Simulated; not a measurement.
BH2ClF2: molecular dynamics (part 1 of 5)

BH2ClF2, computed with RKS PBE/def2-SVP.

It belongs to a series of runs on one base structure; here: dynamics from the highest image of the converged band. Figures and captions count atoms from 1; the log counts them from 0 in places.

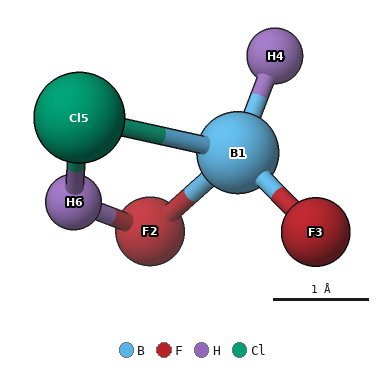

The structure as given in the input (ball-and-stick view, seen at a tilt; atoms are numbered from 1 in the order of the input).

The input:
```yaml
crystal:
  periodic: [false, false, false]
  atoms:
    - { symbol: B, position_ang: [0.007149, 0.224424, 0.012462] }
    - { symbol: F, position_ang: [0.02356, -0.124453, 1.554591] }
    - { symbol: F, position_ang: [1.160873, -0.155857, -0.52912] }
    - { symbol: H, position_ang: [-1.060241, -0.043678, -0.485735] }
    - { symbol: Cl, position_ang: [0.06104, 2.186703, 0.552461] }
    - { symbol: H, position_ang: [0.06742, 1.027161, 1.641941] }
basis:
  gaussian: { orbitals: def2-SVP }
hamiltonian:
  xc: pbe
md:
  timestep: 0.5
  n_steps: 200
  ensemble: nve
  temperature: 300.0
  initial_velocities: maxwell_boltzmann
  seed: 5763
```

Run as:
```bash
dft run input.yaml --threads 1 --pin off --max-ram 2048MiB --backend cpu --events-out ev --progress --plain --runs-dir out
```

What the program printed:
```
Engine: dft, aarch64-unknown-linux-gnu
Functional definition: PBE
  parameter kappa = 0.804
  parameter beta = 0.06672455060314922
  exchange = pbe_x(kappa = kappa, mu = beta*pi^2/3)
  correlation = pbe_c(beta = beta)
761 factors; their error is unknown
mean field evaluation 1: about -18645.6445 eV, gradient 3.2e1 eV
mean field evaluation 2: about -18642.2435 eV, gradient 5.8e1 eV
mean field evaluation 4: about -18647.3465 eV, gradient 1.2e0 eV
mean field evaluation 8: about -18647.3496 eV, gradient 4.1e-2 eV
mean field evaluation 16: about -18647.3109 eV, gradient 3.8e-5 eV
mean field -18647.31087114 eV, -685.2760349130 hartree, gradient 3.8e-5 eV, S^2 0.000000; 0 other end points of the search recorded, 0 dependent functions left out
the calculation of the forces begins
reference -18647.31089702 eV, -685.2760358640 hartree; 21, 21 occupied and 49, 49 virtual orbitals, 761 factors
md step     0: t =     0.00 fs  T =   300.0 K  F+E_penalty+E_count = -18647.31087114 eV  E_kin = 0.155112 eV  conserved = -18647.15575914 eV  (24 SCF iters)
these checks for a lower state are left out or cut short: starts, cluster_reference, orbital_swaps, neighbouring_geometries, increment
761 factors; their error is unknown
mean field -18647.30948060 eV, -685.2759838118 hartree, gradient 9.7e-6 eV, S^2 0.000000; 0 other end points of the search recorded, 0 dependent functions left out
the calculation of the forces begins
reference -18647.30950647 eV, -685.2759847625 hartree; 21, 21 occupied and 49, 49 virtual orbitals, 761 factors
md step     1: t =     0.50 fs  T =   297.3 K  F+E_penalty+E_count = -18647.30948060 eV  E_kin = 0.153721 eV  conserved = -18647.15575939 eV  (28 SCF iters)
[... from here on the SCF iterations and repeated set-up lines of each step are left out, up to the last step ...]
md step     2: t =     1.00 fs  T =   289.5 K  F+E_penalty+E_count = -18647.30539968 eV  E_kin = 0.149661 eV  conserved = -18647.15573859 eV  (28 SCF iters)
md step     3: t =     1.50 fs  T =   277.2 K  F+E_penalty+E_count = -18647.29901292 eV  E_kin = 0.143312 eV  conserved = -18647.15570102 eV  (29 SCF iters)
md step     4: t =     2.00 fs  T =   261.7 K  F+E_penalty+E_count = -18647.29097540 eV  E_kin = 0.135323 eV  conserved = -18647.15565242 eV  (29 SCF iters)
md step     5: t =     2.50 fs  T =   244.7 K  F+E_penalty+E_count = -18647.28211713 eV  E_kin = 0.126518 eV  conserved = -18647.15559907 eV  (28 SCF iters)
md step     6: t =     3.00 fs  T =   227.8 K  F+E_penalty+E_count = -18647.27333634 eV  E_kin = 0.117789 eV  conserved = -18647.15554782 eV  (28 SCF iters)
md step     7: t =     3.50 fs  T =   212.7 K  F+E_penalty+E_count = -18647.26548635 eV  E_kin = 0.109981 eV  conserved = -18647.15550574 eV  (28 SCF iters)
md step     8: t =     4.00 fs  T =   200.7 K  F+E_penalty+E_count = -18647.25926010 eV  E_kin = 0.103781 eV  conserved = -18647.15547951 eV  (28 SCF iters)
md step     9: t =     4.50 fs  T =   192.6 K  F+E_penalty+E_count = -18647.25508165 eV  E_kin = 0.099606 eV  conserved = -18647.15547526 eV  (28 SCF iters)
md step    10: t =     5.00 fs  T =   188.6 K  F+E_penalty+E_count = -18647.25302060 eV  E_kin = 0.097525 eV  conserved = -18647.15549514 eV  (28 SCF iters)
md step    11: t =     5.50 fs  T =   188.0 K  F+E_penalty+E_count = -18647.25276322 eV  E_kin = 0.097227 eV  conserved = -18647.15553635 eV  (28 SCF iters)
md step    12: t =     6.00 fs  T =   189.7 K  F+E_penalty+E_count = -18647.25366378 eV  E_kin = 0.098074 eV  conserved = -18647.15559023 eV  (28 SCF iters)
md step    13: t =     6.50 fs  T =   191.9 K  F+E_penalty+E_count = -18647.25488421 eV  E_kin = 0.099241 eV  conserved = -18647.15564363 eV  (28 SCF iters)
md step    14: t =     7.00 fs  T =   193.2 K  F+E_penalty+E_count = -18647.25559637 eV  E_kin = 0.099913 eV  conserved = -18647.15568312 eV  (28 SCF iters)
md step    15: t =     7.50 fs  T =   192.4 K  F+E_penalty+E_count = -18647.25518765 eV  E_kin = 0.099488 eV  conserved = -18647.15569934 eV  (28 SCF iters)
md step    16: t =     8.00 fs  T =   189.0 K  F+E_penalty+E_count = -18647.25340164 eV  E_kin = 0.097711 eV  conserved = -18647.15569060 eV  (28 SCF iters)
md step    17: t =     8.50 fs  T =   183.2 K  F+E_penalty+E_count = -18647.25036182 eV  E_kin = 0.094698 eV  conserved = -18647.15566340 eV  (25 SCF iters)
md step    18: t =     9.00 fs  T =   175.7 K  F+E_penalty+E_count = -18647.24647084 eV  E_kin = 0.090841 eV  conserved = -18647.15562979 eV  (28 SCF iters)
md step    19: t =     9.50 fs  T =   167.5 K  F+E_penalty+E_count = -18647.24222701 eV  E_kin = 0.086625 eV  conserved = -18647.15560233 eV  (28 SCF iters)
md step    20: t =    10.00 fs  T =   159.5 K  F+E_penalty+E_count = -18647.23803400 eV  E_kin = 0.082445 eV  conserved = -18647.15558907 eV  (28 SCF iters)
md step    21: t =    10.50 fs  T =   151.8 K  F+E_penalty+E_count = -18647.23407856 eV  E_kin = 0.078488 eV  conserved = -18647.15559086 eV  (28 SCF iters)
md step    22: t =    11.00 fs  T =   144.5 K  F+E_penalty+E_count = -18647.23031733 eV  E_kin = 0.074715 eV  conserved = -18647.15560200 eV  (29 SCF iters)
md step    23: t =    11.50 fs  T =   137.2 K  F+E_penalty+E_count = -18647.22656376 eV  E_kin = 0.070950 eV  conserved = -18647.15561345 eV  (28 SCF iters)
md step    24: t =    12.00 fs  T =   129.6 K  F+E_penalty+E_count = -18647.22262631 eV  E_kin = 0.067009 eV  conserved = -18647.15561698 eV  (28 SCF iters)
md step    25: t =    12.50 fs  T =   121.5 K  F+E_penalty+E_count = -18647.21843628 eV  E_kin = 0.062828 eV  conserved = -18647.15560813 eV  (29 SCF iters)
md step    26: t =    13.00 fs  T =   113.2 K  F+E_penalty+E_count = -18647.21411896 eV  E_kin = 0.058532 eV  conserved = -18647.15558719 eV  (28 SCF iters)
md step    27: t =    13.50 fs  T =   105.3 K  F+E_penalty+E_count = -18647.20999090 eV  E_kin = 0.054432 eV  conserved = -18647.15555853 eV  (29 SCF iters)
md step    28: t =    14.00 fs  T =    98.6 K  F+E_penalty+E_count = -18647.20649375 eV  E_kin = 0.050965 eV  conserved = -18647.15552877 eV  (29 SCF iters)
md step    29: t =    14.50 fs  T =    94.0 K  F+E_penalty+E_count = -18647.20409073 eV  E_kin = 0.048586 eV  conserved = -18647.15550490 eV  (29 SCF iters)
md step    30: t =    15.00 fs  T =    92.2 K  F+E_penalty+E_count = -18647.20315563 eV  E_kin = 0.047663 eV  conserved = -18647.15549282 eV  (29 SCF iters)
md step    31: t =    15.50 fs  T =    93.6 K  F+E_penalty+E_count = -18647.20387793 eV  E_kin = 0.048382 eV  conserved = -18647.15549640 eV  (28 SCF iters)
md step    32: t =    16.00 fs  T =    98.0 K  F+E_penalty+E_count = -18647.20620037 eV  E_kin = 0.050683 eV  conserved = -18647.15551694 eV  (29 SCF iters)
md step    33: t =    16.50 fs  T =   104.9 K  F+E_penalty+E_count = -18647.20979716 eV  E_kin = 0.054244 eV  conserved = -18647.15555309 eV  (29 SCF iters)
md step    34: t =    17.00 fs  T =   113.1 K  F+E_penalty+E_count = -18647.21409580 eV  E_kin = 0.058495 eV  conserved = -18647.15560087 eV  (29 SCF iters)
md step    35: t =    17.50 fs  T =   121.2 K  F+E_penalty+E_count = -18647.21834185 eV  E_kin = 0.062688 eV  conserved = -18647.15565386 eV  (26 SCF iters)
md step    36: t =    18.00 fs  T =   127.6 K  F+E_penalty+E_count = -18647.22170269 eV  E_kin = 0.065999 eV  conserved = -18647.15570371 eV  (28 SCF iters)
md step    37: t =    18.50 fs  T =   130.9 K  F+E_penalty+E_count = -18647.22340155 eV  E_kin = 0.067661 eV  conserved = -18647.15574104 eV  (28 SCF iters)
md step    38: t =    19.00 fs  T =   129.8 K  F+E_penalty+E_count = -18647.22286635 eV  E_kin = 0.067109 eV  conserved = -18647.15575706 eV  (28 SCF iters)
md step    39: t =    19.50 fs  T =   124.0 K  F+E_penalty+E_count = -18647.21986794 eV  E_kin = 0.064123 eV  conserved = -18647.15574533 eV  (28 SCF iters)
md step    40: t =    20.00 fs  T =   113.9 K  F+E_penalty+E_count = -18647.21461606 eV  E_kin = 0.058912 eV  conserved = -18647.15570436 eV  (28 SCF iters)
md step    41: t =    20.50 fs  T =   100.8 K  F+E_penalty+E_count = -18647.20777749 eV  E_kin = 0.052138 eV  conserved = -18647.15563941 eV  (28 SCF iters)
md step    42: t =    21.00 fs  T =    86.7 K  F+E_penalty+E_count = -18647.20039109 eV  E_kin = 0.044829 eV  conserved = -18647.15556220 eV  (28 SCF iters)
md step    43: t =    21.50 fs  T =    73.9 K  F+E_penalty+E_count = -18647.19368062 eV  E_kin = 0.038192 eV  conserved = -18647.15548910 eV  (28 SCF iters)
md step    44: t =    22.00 fs  T =    64.5 K  F+E_penalty+E_count = -18647.18879902 eV  E_kin = 0.033362 eV  conserved = -18647.15543675 eV  (28 SCF iters)
md step    45: t =    22.50 fs  T =    60.3 K  F+E_penalty+E_count = -18647.18657029 eV  E_kin = 0.031153 eV  conserved = -18647.15541705 eV  (29 SCF iters)
md step    46: t =    23.00 fs  T =    61.6 K  F+E_penalty+E_count = -18647.18730584 eV  E_kin = 0.031872 eV  conserved = -18647.15543339 eV  (21 SCF iters)
md step    47: t =    23.50 fs  T =    68.2 K  F+E_penalty+E_count = -18647.19075209 eV  E_kin = 0.035272 eV  conserved = -18647.15547981 eV  (28 SCF iters)
md step    48: t =    24.00 fs  T =    78.6 K  F+E_penalty+E_count = -18647.19618163 eV  E_kin = 0.040638 eV  conserved = -18647.15554343 eV  (28 SCF iters)
md step    49: t =    24.50 fs  T =    90.9 K  F+E_penalty+E_count = -18647.20259164 eV  E_kin = 0.046983 eV  conserved = -18647.15560891 eV  (28 SCF iters)
md step    50: t =    25.00 fs  T =   103.0 K  F+E_penalty+E_count = -18647.20894220 eV  E_kin = 0.053279 eV  conserved = -18647.15566290 eV  (28 SCF iters)
md step    51: t =    25.50 fs  T =   113.5 K  F+E_penalty+E_count = -18647.21436597 eV  E_kin = 0.058669 eV  conserved = -18647.15569701 eV  (28 SCF iters)
md step    52: t =    26.00 fs  T =   121.1 K  F+E_penalty+E_count = -18647.21830265 eV  E_kin = 0.062594 eV  conserved = -18647.15570867 eV  (28 SCF iters)
md step    53: t =    26.50 fs  T =   125.4 K  F+E_penalty+E_count = -18647.22054348 eV  E_kin = 0.064843 eV  conserved = -18647.15570025 eV  (28 SCF iters)
md step    54: t =    27.00 fs  T =   126.7 K  F+E_penalty+E_count = -18647.22119731 eV  E_kin = 0.065520 eV  conserved = -18647.15567746 eV  (24 SCF iters)
md step    55: t =    27.50 fs  T =   125.6 K  F+E_penalty+E_count = -18647.22060390 eV  E_kin = 0.064957 eV  conserved = -18647.15564717 eV  (28 SCF iters)
md step    56: t =    28.00 fs  T =   123.0 K  F+E_penalty+E_count = -18647.21922442 eV  E_kin = 0.063608 eV  conserved = -18647.15561627 eV  (28 SCF iters)
md step    57: t =    28.50 fs  T =   119.8 K  F+E_penalty+E_count = -18647.21753272 eV  E_kin = 0.061942 eV  conserved = -18647.15559040 eV  (28 SCF iters)
md step    58: t =    29.00 fs  T =   116.7 K  F+E_penalty+E_count = -18647.21592591 eV  E_kin = 0.060353 eV  conserved = -18647.15557334 eV  (28 SCF iters)
md step    59: t =    29.50 fs  T =   114.3 K  F+E_penalty+E_count = -18647.21466536 eV  E_kin = 0.059099 eV  conserved = -18647.15556645 eV  (28 SCF iters)
md step    60: t =    30.00 fs  T =   112.7 K  F+E_penalty+E_count = -18647.21385495 eV  E_kin = 0.058286 eV  conserved = -18647.15556870 eV  (28 SCF iters)
md step    61: t =    30.50 fs  T =   111.9 K  F+E_penalty+E_count = -18647.21345809 eV  E_kin = 0.057881 eV  conserved = -18647.15557679 eV  (28 SCF iters)
md step    62: t =    31.00 fs  T =   111.7 K  F+E_penalty+E_count = -18647.21335130 eV  E_kin = 0.057765 eV  conserved = -18647.15558614 eV  (28 SCF iters)
md step    63: t =    31.50 fs  T =   111.8 K  F+E_penalty+E_count = -18647.21340245 eV  E_kin = 0.057812 eV  conserved = -18647.15559007 eV  (28 SCF iters)
md step    64: t =    32.00 fs  T =   112.1 K  F+E_penalty+E_count = -18647.21356280 eV  E_kin = 0.057979 eV  conserved = -18647.15558425 eV  (28 SCF iters)
md step    65: t =    32.50 fs  T =   112.9 K  F+E_penalty+E_count = -18647.21393832 eV  E_kin = 0.058372 eV  conserved = -18647.15556666 eV  (29 SCF iters)
md step    66: t =    33.00 fs  T =   114.6 K  F+E_penalty+E_count = -18647.21481826 eV  E_kin = 0.059279 eV  conserved = -18647.15553967 eV  (29 SCF iters)
md step    67: t =    33.50 fs  T =   118.2 K  F+E_penalty+E_count = -18647.21663412 eV  E_kin = 0.061124 eV  conserved = -18647.15551000 eV  (28 SCF iters)
md step    68: t =    34.00 fs  T =   124.5 K  F+E_penalty+E_count = -18647.21984736 eV  E_kin = 0.064358 eV  conserved = -18647.15548927 eV  (28 SCF iters)
md step    69: t =    34.50 fs  T =   134.0 K  F+E_penalty+E_count = -18647.22478149 eV  E_kin = 0.069294 eV  conserved = -18647.15548786 eV  (28 SCF iters)
md step    70: t =    35.00 fs  T =   146.9 K  F+E_penalty+E_count = -18647.23145785 eV  E_kin = 0.075945 eV  conserved = -18647.15551289 eV  (28 SCF iters)
md step    71: t =    35.50 fs  T =   162.3 K  F+E_penalty+E_count = -18647.23948962 eV  E_kin = 0.083925 eV  conserved = -18647.15556418 eV  (28 SCF iters)
md step    72: t =    36.00 fs  T =   178.8 K  F+E_penalty+E_count = -18647.24808569 eV  E_kin = 0.092452 eV  conserved = -18647.15563402 eV  (25 SCF iters)
md step    73: t =    36.50 fs  T =   194.3 K  F+E_penalty+E_count = -18647.25617415 eV  E_kin = 0.100465 eV  conserved = -18647.15570870 eV  (28 SCF iters)
md step    74: t =    37.00 fs  T =   206.6 K  F+E_penalty+E_count = -18647.26261716 eV  E_kin = 0.106845 eV  conserved = -18647.15577227 eV  (28 SCF iters)
md step    75: t =    37.50 fs  T =   214.0 K  F+E_penalty+E_count = -18647.26646005 eV  E_kin = 0.110649 eV  conserved = -18647.15581072 eV  (28 SCF iters)
md step    76: t =    38.00 fs  T =   215.3 K  F+E_penalty+E_count = -18647.26715236 eV  E_kin = 0.111338 eV  conserved = -18647.15581447 eV  (28 SCF iters)
md step    77: t =    38.50 fs  T =   210.7 K  F+E_penalty+E_count = -18647.26469584 eV  E_kin = 0.108916 eV  conserved = -18647.15578025 eV  (28 SCF iters)
md step    78: t =    39.00 fs  T =   201.1 K  F+E_penalty+E_count = -18647.25969113 eV  E_kin = 0.103979 eV  conserved = -18647.15571183 eV  (28 SCF iters)
md step    79: t =    39.50 fs  T =   188.9 K  F+E_penalty+E_count = -18647.25327193 eV  E_kin = 0.097652 eV  conserved = -18647.15562031 eV  (28 SCF iters)
md step    80: t =    40.00 fs  T =   176.8 K  F+E_penalty+E_count = -18647.24692433 eV  E_kin = 0.091402 eV  conserved = -18647.15552276 eV  (28 SCF iters)
md step    81: t =    40.50 fs  T =   167.8 K  F+E_penalty+E_count = -18647.24220886 eV  E_kin = 0.086768 eV  conserved = -18647.15544085 eV  (28 SCF iters)
md step    82: t =    41.00 fs  T =   164.5 K  F+E_penalty+E_count = -18647.24042415 eV  E_kin = 0.085029 eV  conserved = -18647.15539491 eV  (29 SCF iters)
md step    83: t =    41.50 fs  T =   168.1 K  F+E_penalty+E_count = -18647.24229281 eV  E_kin = 0.086895 eV  conserved = -18647.15539807 eV  (28 SCF iters)
md step    84: t =    42.00 fs  T =   178.5 K  F+E_penalty+E_count = -18647.24776246 eV  E_kin = 0.092311 eV  conserved = -18647.15545125 eV  (28 SCF iters)
md step    85: t =    42.50 fs  T =   194.3 K  F+E_penalty+E_count = -18647.25599538 eV  E_kin = 0.100453 eV  conserved = -18647.15554205 eV  (28 SCF iters)
md step    86: t =    43.00 fs  T =   212.6 K  F+E_penalty+E_count = -18647.26556001 eV  E_kin = 0.109911 eV  conserved = -18647.15564895 eV  (28 SCF iters)
md step    87: t =    43.50 fs  T =   230.2 K  F+E_penalty+E_count = -18647.27476497 eV  E_kin = 0.119017 eV  conserved = -18647.15574780 eV  (28 SCF iters)
md step    88: t =    44.00 fs  T =   244.1 K  F+E_penalty+E_count = -18647.28203593 eV  E_kin = 0.126218 eV  conserved = -18647.15581830 eV  (28 SCF iters)
md step    89: t =    44.50 fs  T =   252.2 K  F+E_penalty+E_count = -18647.28623604 eV  E_kin = 0.130388 eV  conserved = -18647.15584805 eV  (28 SCF iters)
md step    90: t =    45.00 fs  T =   253.4 K  F+E_penalty+E_count = -18647.28686580 eV  E_kin = 0.131032 eV  conserved = -18647.15583385 eV  (25 SCF iters)
md step    91: t =    45.50 fs  T =   248.2 K  F+E_penalty+E_count = -18647.28411862 eV  E_kin = 0.128338 eV  conserved = -18647.15578093 eV  (27 SCF iters)
md step    92: t =    46.00 fs  T =   238.1 K  F+E_penalty+E_count = -18647.27880121 eV  E_kin = 0.123100 eV  conserved = -18647.15570166 eV  (27 SCF iters)
md step    93: t =    46.50 fs  T =   225.4 K  F+E_penalty+E_count = -18647.27214496 eV  E_kin = 0.116533 eV  conserved = -18647.15561194 eV  (27 SCF iters)
md step    94: t =    47.00 fs  T =   212.8 K  F+E_penalty+E_count = -18647.26555436 eV  E_kin = 0.110026 eV  conserved = -18647.15552843 eV  (27 SCF iters)
md step    95: t =    47.50 fs  T =   202.8 K  F+E_penalty+E_count = -18647.26034365 eV  E_kin = 0.104879 eV  conserved = -18647.15546480 eV  (27 SCF iters)
md step    96: t =    48.00 fs  T =   197.4 K  F+E_penalty+E_count = -18647.25751780 eV  E_kin = 0.102088 eV  conserved = -18647.15542976 eV  (27 SCF iters)
md step    97: t =    48.50 fs  T =   197.7 K  F+E_penalty+E_count = -18647.25763627 eV  E_kin = 0.102211 eV  conserved = -18647.15542532 eV  (29 SCF iters)
md step    98: t =    49.00 fs  T =   203.7 K  F+E_penalty+E_count = -18647.26077492 eV  E_kin = 0.105326 eV  conserved = -18647.15544889 eV  (28 SCF iters)
md step    99: t =    49.50 fs  T =   214.8 K  F+E_penalty+E_count = -18647.26656445 eV  E_kin = 0.111069 eV  conserved = -18647.15549577 eV  (27 SCF iters)
md step   100: t =    50.00 fs  T =   229.6 K  F+E_penalty+E_count = -18647.27426672 eV  E_kin = 0.118705 eV  conserved = -18647.15556174 eV  (27 SCF iters)
md step   101: t =    50.50 fs  T =   246.0 K  F+E_penalty+E_count = -18647.28285145 eV  E_kin = 0.127208 eV  conserved = -18647.15564381 eV  (27 SCF iters)
md step   102: t =    51.00 fs  T =   261.7 K  F+E_penalty+E_count = -18647.29106128 eV  E_kin = 0.135323 eV  conserved = -18647.15573844 eV  (27 SCF iters)
md step   103: t =    51.50 fs  T =   274.0 K  F+E_penalty+E_count = -18647.29749196 eV  E_kin = 0.141655 eV  conserved = -18647.15583707 eV  (29 SCF iters)
md step   104: t =    52.00 fs  T =   280.1 K  F+E_penalty+E_count = -18647.30075132 eV  E_kin = 0.144831 eV  conserved = -18647.15592072 eV  (29 SCF iters)
md step   105: t =    52.50 fs  T =   278.1 K  F+E_penalty+E_count = -18647.29976988 eV  E_kin = 0.143812 eV  conserved = -18647.15595772 eV  (27 SCF iters)
md step   106: t =    53.00 fs  T =   267.6 K  F+E_penalty+E_count = -18647.29428198 eV  E_kin = 0.138371 eV  conserved = -18647.15591095 eV  (26 SCF iters)
md step   107: t =    53.50 fs  T =   250.6 K  F+E_penalty+E_count = -18647.28535032 eV  E_kin = 0.129590 eV  conserved = -18647.15576018 eV  (27 SCF iters)
md step   108: t =    54.00 fs  T =   232.2 K  F+E_penalty+E_count = -18647.27559950 eV  E_kin = 0.120068 eV  conserved = -18647.15553182 eV  (27 SCF iters)
md step   109: t =    54.50 fs  T =   219.4 K  F+E_penalty+E_count = -18647.26873436 eV  E_kin = 0.113422 eV  conserved = -18647.15531225 eV  (25 SCF iters)
md step   110: t =    55.00 fs  T =   218.5 K  F+E_penalty+E_count = -18647.26819561 eV  E_kin = 0.112981 eV  conserved = -18647.15521434 eV  (27 SCF iters)
md step   111: t =    55.50 fs  T =   232.4 K  F+E_penalty+E_count = -18647.27547977 eV  E_kin = 0.120175 eV  conserved = -18647.15530446 eV  (27 SCF iters)
md step   112: t =    56.00 fs  T =   258.5 K  F+E_penalty+E_count = -18647.28918121 eV  E_kin = 0.133632 eV  conserved = -18647.15554873 eV  (27 SCF iters)
md step   113: t =    56.50 fs  T =   289.5 K  F+E_penalty+E_count = -18647.30550718 eV  E_kin = 0.149673 eV  conserved = -18647.15583378 eV  (27 SCF iters)
md step   114: t =    57.00 fs  T =   317.1 K  F+E_penalty+E_count = -18647.31997063 eV  E_kin = 0.163929 eV  conserved = -18647.15604152 eV  (27 SCF iters)
md step   115: t =    57.50 fs  T =   334.8 K  F+E_penalty+E_count = -18647.32918988 eV  E_kin = 0.173080 eV  conserved = -18647.15611030 eV  (27 SCF iters)
md step   116: t =    58.00 fs  T =   340.1 K  F+E_penalty+E_count = -18647.33188462 eV  E_kin = 0.175840 eV  conserved = -18647.15604486 eV  (27 SCF iters)
```

Run time: a run of the PBE/def2-SVP dynamics calculation behind this (6 atoms in its input) took 5.1 min (wall time) on one thread of Arm Neoverse V2, with a peak memory of 0.11 GiB. The host was shared with other jobs. The program was a development build.
